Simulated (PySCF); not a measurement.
**BH₇N₂Si (SMILES BN[SiH2]N): density, localisation and related maps**

The calculation's input:

```
{"job": {"kind": "nmr", "xc": "PBE0", "basis": "pcSseg-1"}, "charge": 0, "multiplicity": 1}
B      2.097310     0.073324    -0.256490
N      0.783383     0.316647     0.126636
Si    -0.657106    -0.633600    -0.122006
N     -1.922729     0.510164     0.142222
H      2.944743     0.826885     0.047825
H      2.329532    -0.882124    -0.892507
H      0.620315     1.142483     0.685167
H     -0.828984    -1.645592     0.923988
H     -0.579722    -1.238833    -1.456391
H     -2.865302     0.161657     0.197506
H     -1.916015     1.371659    -0.381993
```

Run with:

```sh
OMP_NUM_THREADS=1 python probes_run.py task.json out
```

Geometry: GFN2-xTB.

All numbers below come from PBE0/pcSseg-1, SCF density, gas phase, non-relativistic (PySCF).

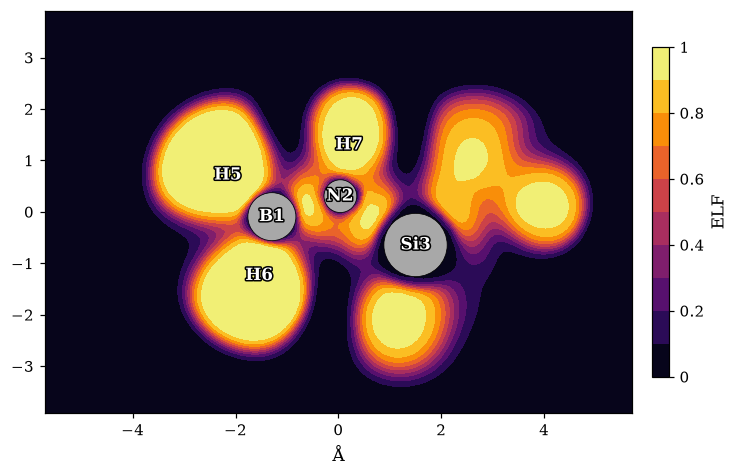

Figure 1. Electron localisation function on the plane of atoms H5, B1 and H6. Grey discs cover the atomic cores.

Read the bonding off the picture.

The plane passes through B, N, Si and H nuclei. B–N (1.39 Å): the ELF peaks at about 0.95 between the atoms, as expected for a short, strongly polar bond. Si–N (1.74 Å): the ELF peaks at about 0.95 between the atoms: a polar covalent bond. N–H (1.01 Å): the ELF climbs to about 1 towards the hydrogen, as it does in any bond to H (a covalent bond by its length). B–H (1.17 Å): the ELF climbs to about 1 towards the hydrogen (an ordinary covalent bond to hydrogen). The ELF also peaks beside N4, away from the bonds: lone-pair regions.

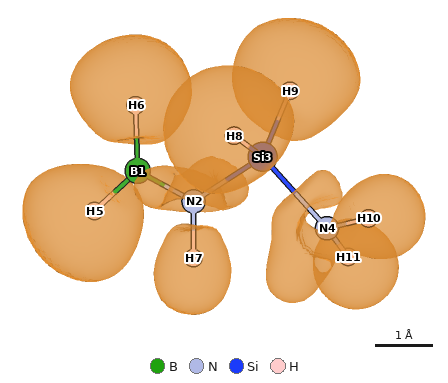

Figure 2. Isosurface of the electron localisation function at 0.8 (orange), seen at a tilt. Core shells and regions of very low density are left out.

Identify the bonds, lone pairs and shells in this picture.

The ELF exceeds this value in five regions around hydrogen nuclei, one region on N in which the atom's valence shell and bonds are merged and one joined region spread over several atoms (H, N), in which their bonds and any lone pairs are merged. Profiles from the grid: Si–N (1.73 Å): the ELF peaks at about 0.90 between the atoms; a polar covalent bond.

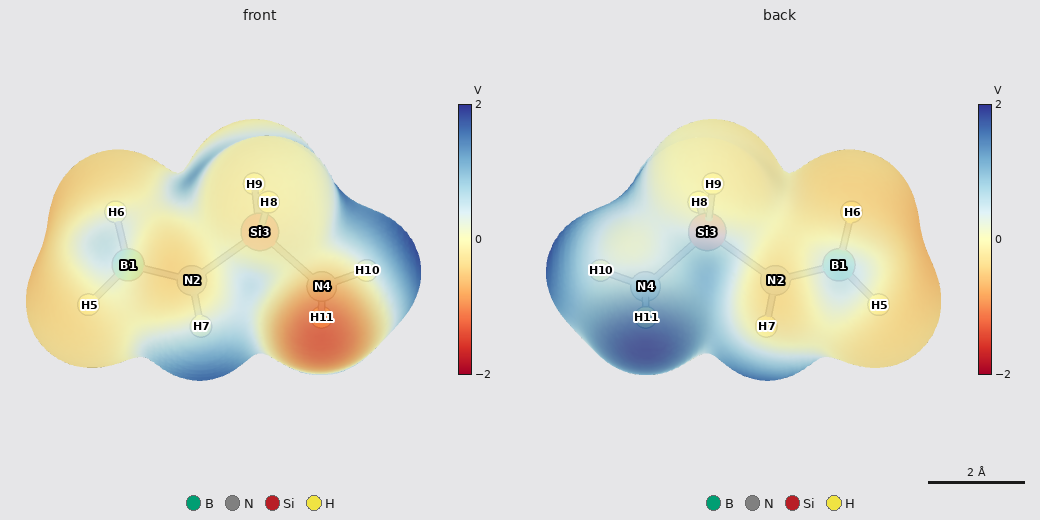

Figure 3. The molecular electrostatic potential painted on the density surface at 0.002 e/bohr³, seen from the front and from behind; red is negative and blue positive.

Describe the electrostatic potential map.

The most negative region (about −1.2 V, or −28 kcal/mol for a unit charge) lies over N4, the most positive (about +1.8 V, or +42 kcal/mol for a unit charge) over H10 and H11. N4 is a likely acceptor of a hydrogen bond.

Time and hardware: the PBE0/pcSseg-1 NMR shielding run behind this (11 atoms in its input) took 16 s on one thread of Arm Neoverse N1, with a peak memory of 0.5 GiB. The host was shared, so the time is rough.
